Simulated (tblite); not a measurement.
Run report: C2H5FGeNO, geometry relaxation

C2H5FGeNO, multiplicity 2, computed with GFN2-xTB geometry optimisation, gas phase (tblite 0.8.0).

It belongs to a series of runs on one base structure; here: H removed from N.

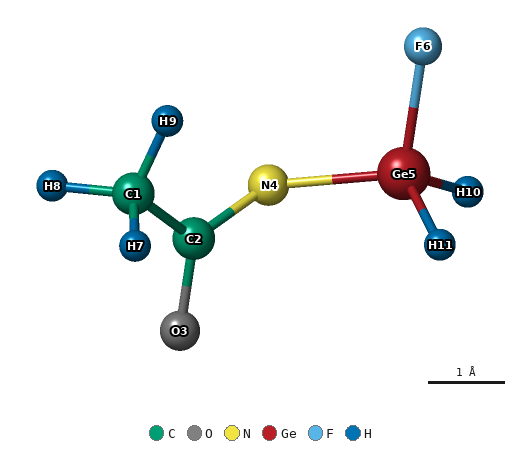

*The starting structure (ball-and-stick view, seen at a tilt; atoms are numbered from 1 in the order of the input). Sticks mark near contacts.*

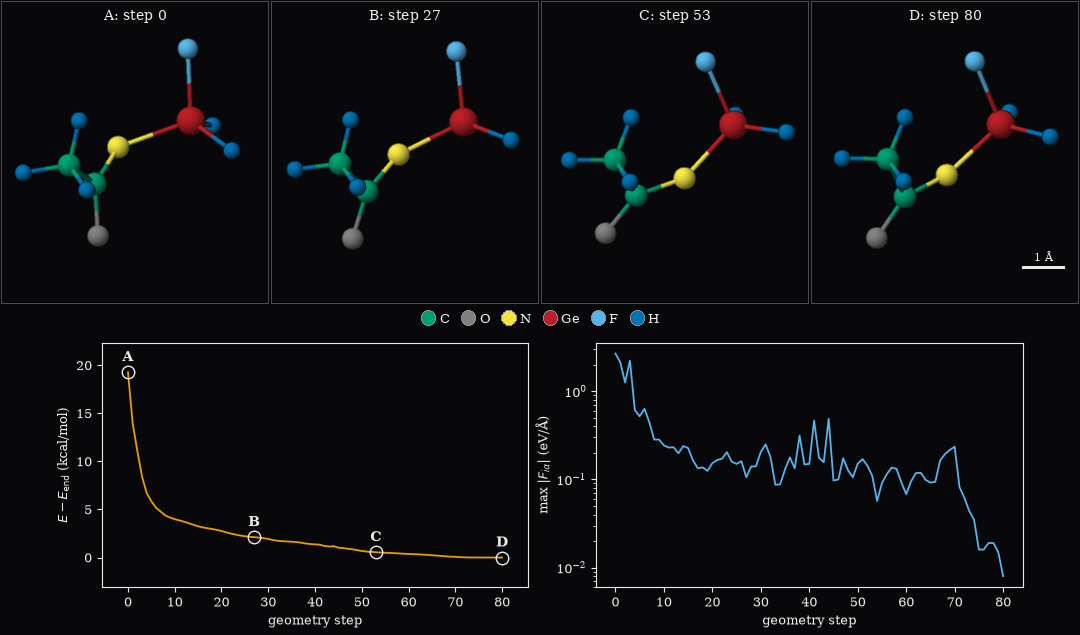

*Frames of the relaxation (ball-and-stick view, seen at a tilt) above the curves, on which the letters mark them (steps are counted from 0).*

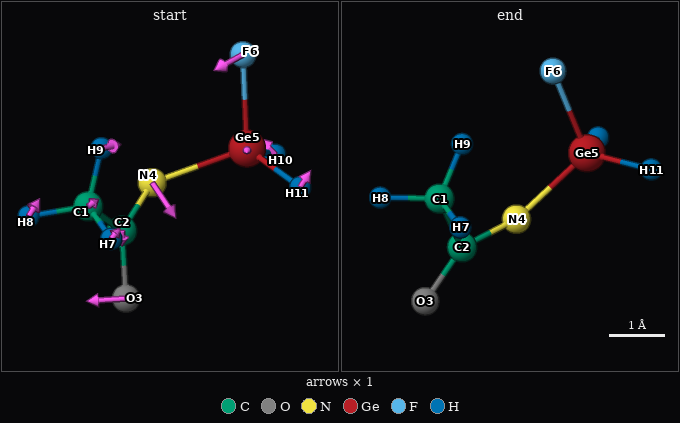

*Before (left) and after (right) the relaxation, at one scale (ball-and-stick view, seen at a tilt). The pink arrows give the displacements, at true length.*

After 80 geometry steps the energy has fallen by 19.3 kcal/mol. Largest force component: 2.7 eV/Å at the start, 0.008 eV/Å at the end. N4 moves most after the best rigid fit: 0.83 Å. Largest moves by element: N 0.83 Å, O 0.75 Å, F 0.73 Å, H 0.52 Å, C 0.33 Å, Ge 0.15 Å. Distances before and after: C2–N4 1.405 → 1.280 Å, C1–C2 1.469 → 1.594 Å, Ge5–H10 1.566 → 1.490 Å, N4–Ge5 1.844 → 1.772 Å. Among the angles that change: C2–N4–Ge5 126.9° → 151.3°, O3–C2–N4 117.9° → 134.3°, C1–C2–N4 123.5° → 110.9°. (Atoms are counted from 1 in the order of the input.)

These pictures come from the run below.

The input
```
{"job": {"kind": "relax", "xc": "GFN2-xTB", "basis": "xTB"}, "charge": 0, "multiplicity": 2}
C     -1.835500    -0.044700     0.167900
C     -0.692100    -0.672200    -0.507300
O     -0.701100    -1.925400    -0.675100
N      0.435300     0.041600    -0.948200
Ge     1.960000     0.409800     0.021300
F      1.942700     2.150000     0.348400
H     -2.065500    -0.627100     1.078200
H     -2.761500    -0.069200    -0.436700
H     -1.562700     0.982700     0.460600
H      3.200000     0.108300    -0.886100
H      2.085700    -0.350900     1.350900
```

The first line tells a small driver script what to run in tblite; the rest is the geometry in Å.

Command:
```bash
OMP_NUM_THREADS=1 python <driver script> task.json out
```

The program's output
```
step      E/eV     max force
  0    -556.13140    3.643
  1    -556.36165    2.216
  2    -556.48678    1.567
  3    -556.60194    2.868
  4    -556.67666    0.883
  5    -556.71375    0.652
  6    -556.74280    0.669
  7    -556.76053    0.463
  8    -556.77797    0.290
  9    -556.78744    0.286
 10    -556.79439    0.265
 11    -556.80012    0.273
 12    -556.80612    0.314
 13    -556.81284    0.253
 14    -556.81998    0.264
 15    -556.82647    0.234
 16    -556.83159    0.205
 17    -556.83554    0.169
 18    -556.83913    0.162
 19    -556.84301    0.174
 20    -556.84786    0.207
 21    -556.85379    0.231
 22    -556.85951    0.177
 23    -556.86421    0.214
 24    -556.86828    0.169
 25    -556.87159    0.173
 26    -556.87397    0.171
 27    -556.87580    0.115
 28    -556.87764    0.170
 29    -556.88010    0.169
 30    -556.88378    0.223
 31    -556.88877    0.266
 32    -556.89190    0.209
 33    -556.89393    0.102
 34    -556.89503    0.105
 35    -556.89625    0.144
 36    -556.89797    0.189
 37    -556.90046    0.156
 38    -556.90436    0.365
 39    -556.90668    0.156
 40    -556.90849    0.157
 41    -556.90957    0.564
 42    -556.91556    0.177
 43    -556.91794    0.161
 44    -556.91659    0.553
 45    -556.92332    0.103
 46    -556.92496    0.106
 47    -556.92813    0.233
 48    -556.93041    0.137
 49    -556.93425    0.149
 50    -556.93794    0.232
 51    -556.94073    0.186
 52    -556.94207    0.148
 53    -556.94372    0.160
 54    -556.94496    0.071
 55    -556.94602    0.125
 56    -556.94689    0.165
 57    -556.94794    0.190
 58    -556.94926    0.170
 59    -556.95054    0.100
 60    -556.95147    0.076
 61    -556.95230    0.100
 62    -556.95328    0.128
 63    -556.95437    0.120
 64    -556.95573    0.103
 65    -556.95727    0.102
 66    -556.95894    0.103
 67    -556.96058    0.181
 68    -556.96219    0.211
 69    -556.96398    0.235
 70    -556.96436    0.255
 71    -556.96615    0.109
 72    -556.96676    0.076
 73    -556.96725    0.044
 74    -556.96743    0.036
 75    -556.96752    0.021
 76    -556.96756    0.016
 77    -556.96761    0.019
 78    -556.96768    0.023
 79    -556.96773    0.017
 80    -556.96776    0.009
```

Trajectory as extended XYZ (Å, eV, eV/Å), 10 of the 81 frames kept, from step=0 to step=80
```
11
Properties=species:S:1:pos:R:3:forces:R:3 step=0 energy=-556.13140
C    -1.8355   -0.0447    0.1679   -0.6190   1.0420   0.7200
C    -0.6921   -0.6722   -0.5073    2.3200  -2.4820  -1.3160
O    -0.7011   -1.9254   -0.6751    0.3860   2.6780   0.0690
N     0.4353    0.0416   -0.9482   -1.8510  -0.8560   1.5820
Ge    1.9600    0.4098    0.0213    0.1580  -0.7020  -0.6410
F     1.9427    2.1500    0.3484   -0.0700  -0.4430  -0.0730
H    -2.0655   -0.6271    1.0782    0.1970   0.1710  -0.3630
H    -2.7615   -0.0692   -0.4367    0.6290   0.1200   0.0820
H    -1.5627    0.9827    0.4606   -0.3640  -0.2770  -0.1970
H     3.2000    0.1083   -0.8861   -0.6130   0.3610   0.2900
H     2.0857   -0.3509    1.3509   -0.1720   0.3890  -0.1520
11
Properties=species:S:1:pos:R:3:forces:R:3 step=9 energy=-556.78744
C    -1.7967   -0.0153    0.1860   -0.1110  -0.0080   0.0500
C    -0.5983   -0.7723   -0.5077   -0.0490  -0.2040  -0.1350
O    -0.7612   -1.9447   -0.7357   -0.0320   0.0790  -0.0660
N     0.3305    0.0965   -0.7291    0.2830   0.0120   0.0420
Ge    1.9409    0.3548    0.0021   -0.0080  -0.1120  -0.0170
F     1.9346    2.0482    0.3242   -0.0030   0.2140   0.0270
H    -2.0017   -0.6103    1.0670   -0.0990   0.0120   0.1590
H    -2.6329   -0.0560   -0.5019   -0.0380  -0.0400  -0.1040
H    -1.5716    1.0109    0.4418    0.1340   0.0520   0.0010
H     3.1083    0.1705   -0.9190   -0.1300   0.0130  -0.1260
H     2.0535   -0.2795    1.3464    0.0530  -0.0180   0.1700
11
Properties=species:S:1:pos:R:3:forces:R:3 step=18 energy=-556.83913
C    -1.7850   -0.0242    0.1856   -0.0380   0.0350  -0.0070
C    -0.6006   -0.8109   -0.5110   -0.0940  -0.0860  -0.0750
O    -0.8261   -1.9457   -0.8454   -0.0340  -0.0070   0.0000
N     0.3832    0.0114   -0.6488    0.0150  -0.0610   0.0540
Ge    1.9633    0.3663    0.0648   -0.0190  -0.0870   0.0100
F     1.9312    2.0804    0.3281   -0.0230   0.0730   0.0420
H    -2.0474   -0.5609    1.0888    0.0550  -0.1310   0.0660
H    -2.6038   -0.0608   -0.5215   -0.0990   0.0390  -0.0820
H    -1.5105    0.9949    0.4139    0.0440   0.1370  -0.0030
H     2.9845    0.1928   -1.0108    0.0670  -0.0010   0.0450
H     2.1166   -0.2405    1.4303    0.1250   0.0900  -0.0500
11
Properties=species:S:1:pos:R:3:forces:R:3 step=27 energy=-556.87580
C    -1.7978   -0.0175    0.1606    0.0460   0.0370   0.0300
C    -0.6459   -0.8623   -0.5333    0.0130  -0.0010   0.0190
O    -0.9584   -1.9499   -0.9463    0.0070   0.0330  -0.0500
N     0.4210   -0.1457   -0.5409    0.0350  -0.0390   0.0080
Ge    1.9802    0.3764    0.1008    0.0430  -0.1060   0.0090
F     1.8813    2.0982    0.3531   -0.1000  -0.0030  -0.0520
H    -2.0307   -0.5565    1.0724   -0.0840  -0.0220   0.0220
H    -2.6384   -0.0115   -0.5259    0.0150  -0.0550   0.0100
H    -1.4700    0.9886    0.3820    0.0220   0.1060   0.0170
H     2.9549    0.2146   -1.0224    0.0230   0.0460   0.0360
H     2.3091   -0.1318    1.4740   -0.0200   0.0050  -0.0490
11
Properties=species:S:1:pos:R:3:forces:R:3 step=36 energy=-556.89797
C    -1.7821    0.0006    0.1693    0.0620   0.0030  -0.0480
C    -0.6585   -0.8869   -0.5344    0.0010  -0.0660   0.0010
O    -1.0698   -1.8922   -1.0603   -0.0380  -0.0320  -0.0110
N     0.4865   -0.3294   -0.4290   -0.0380  -0.0070   0.0210
Ge    2.0084    0.3564    0.1181    0.0890  -0.1240   0.0810
F     1.7062    2.0554    0.2996   -0.0600   0.1780   0.0210
H    -2.0583   -0.5190    1.0820    0.0560  -0.0060  -0.0090
H    -2.6128    0.0071   -0.5289   -0.0240   0.0330   0.0090
H    -1.4308    1.0034    0.3750    0.0650   0.0190   0.0180
H     2.9838    0.2801   -1.0139   -0.0400  -0.0100   0.0250
H     2.4327   -0.0728    1.4966   -0.0730   0.0120  -0.1070
11
Properties=species:S:1:pos:R:3:forces:R:3 step=44 energy=-556.91659
C    -1.6974    0.0365    0.1546    0.0710  -0.0300  -0.0010
C    -0.6557   -0.9568   -0.5409    0.2360  -0.0030  -0.0710
O    -1.1699   -1.8245   -1.2131    0.3110   0.3010   0.3030
N     0.5488   -0.6584   -0.1938   -0.4880  -0.0700  -0.2500
Ge    1.9604    0.3643    0.1411   -0.1220  -0.1280  -0.0170
F     1.4225    2.0432    0.2438   -0.0010  -0.1930   0.0230
H    -1.9958   -0.4484    1.0782    0.0180  -0.0210   0.0370
H    -2.5404    0.0981   -0.5270    0.0380   0.0680   0.0100
H    -1.2599    1.0095    0.3565    0.0360  -0.0750  -0.0740
H     2.9117    0.3527   -1.0172   -0.0840   0.0330   0.0160
H     2.4811   -0.0136    1.4918   -0.0150   0.1170   0.0240
11
Properties=species:S:1:pos:R:3:forces:R:3 step=53 energy=-556.94372
C    -1.6452    0.0505    0.1533    0.0210   0.0250   0.0010
C    -0.6483   -0.9747   -0.5510   -0.1010  -0.1100  -0.0570
O    -1.1879   -1.8107   -1.2348    0.0220   0.0190   0.0390
N     0.5572   -0.7499   -0.1879    0.0500   0.0340  -0.0450
Ge    1.9246    0.3201    0.1547   -0.0160   0.0490  -0.0680
F     1.2798    1.9526    0.2407   -0.0440   0.0190   0.0290
H    -1.9493   -0.4208    1.0832    0.0270   0.0330  -0.0030
H    -2.4941    0.1712   -0.5117    0.0130  -0.0490  -0.0290
H    -1.1499    0.9965    0.3283    0.0380   0.0500   0.0640
H     2.8475    0.3964   -1.0199   -0.0100  -0.0430   0.0280
H     2.4710    0.0713    1.5191    0.0000  -0.0270   0.0400
11
Properties=species:S:1:pos:R:3:forces:R:3 step=62 energy=-556.95328
C    -1.6189    0.0586    0.1542    0.0210   0.0100   0.0090
C    -0.6552   -0.9833   -0.5699    0.0160  -0.1180  -0.0010
O    -1.2160   -1.8452   -1.2037    0.0190   0.1040   0.0730
N     0.5696   -0.7340   -0.2911   -0.0790  -0.0270  -0.0370
Ge    1.9053    0.3330    0.1564   -0.0020   0.0270  -0.0600
F     1.2284    1.9538    0.2746    0.0340  -0.0060  -0.0130
H    -1.9149   -0.4097    1.0879   -0.0040  -0.0110  -0.0060
H    -2.4735    0.1851   -0.5028    0.0060   0.0020   0.0050
H    -1.1134    0.9996    0.3383    0.0130  -0.0130  -0.0280
H     2.8545    0.3708   -0.9956    0.0160   0.0600   0.0140
H     2.4394    0.0740    1.5259   -0.0390  -0.0290   0.0450
11
Properties=species:S:1:pos:R:3:forces:R:3 step=71 energy=-556.96615
C    -1.5858    0.0631    0.1647    0.0340  -0.0110   0.0270
C    -0.6580   -1.0027   -0.5761   -0.0560   0.0450  -0.0820
O    -1.2610   -1.9081   -1.0969   -0.0280  -0.0780  -0.0120
N     0.5772   -0.6861   -0.4890    0.0010  -0.0010   0.0190
Ge    1.8826    0.3366    0.1286   -0.0110   0.0420  -0.0260
F     1.2392    1.9670    0.2821   -0.0050   0.0170  -0.0180
H    -1.8692   -0.4085    1.1012   -0.0260   0.0160  -0.0080
H    -2.4513    0.2061   -0.4775    0.0630  -0.0040   0.0540
H    -1.0555    0.9918    0.3396   -0.0250   0.0010  -0.0240
H     2.9201    0.4320   -0.9348    0.0180   0.0030   0.0020
H     2.2670    0.0116    1.5322    0.0360  -0.0290   0.0680
11
Properties=species:S:1:pos:R:3:forces:R:3 step=80 energy=-556.96776
C    -1.5783    0.0621    0.1675   -0.0020   0.0020   0.0020
C    -0.6627   -1.0047   -0.5844   -0.0030  -0.0010   0.0010
O    -1.2646   -1.9174   -1.0940   -0.0050   0.0000  -0.0070
N     0.5733   -0.6835   -0.5028    0.0080   0.0020   0.0000
Ge    1.8756    0.3391    0.1285    0.0000  -0.0010  -0.0020
F     1.2323    1.9707    0.2739    0.0020   0.0030  -0.0020
H    -1.8646   -0.4051    1.1049    0.0060   0.0000   0.0000
H    -2.4451    0.2107   -0.4685   -0.0010  -0.0020   0.0030
H    -1.0477    0.9913    0.3362   -0.0030  -0.0020  -0.0020
H     2.9271    0.4377   -0.9222    0.0000  -0.0020  -0.0010
H     2.2601    0.0017    1.5349   -0.0020   0.0020   0.0070
```

Results in brief

- outcome: converged
- total energy: −556.9678 eV
- hardware: 1 CPU thread, shared host
- wall time: 1.1 s
- peak memory: 0.18 GiB

Hardware: one thread of Intel Xeon at 2.5 GHz. The machine was shared with other jobs.
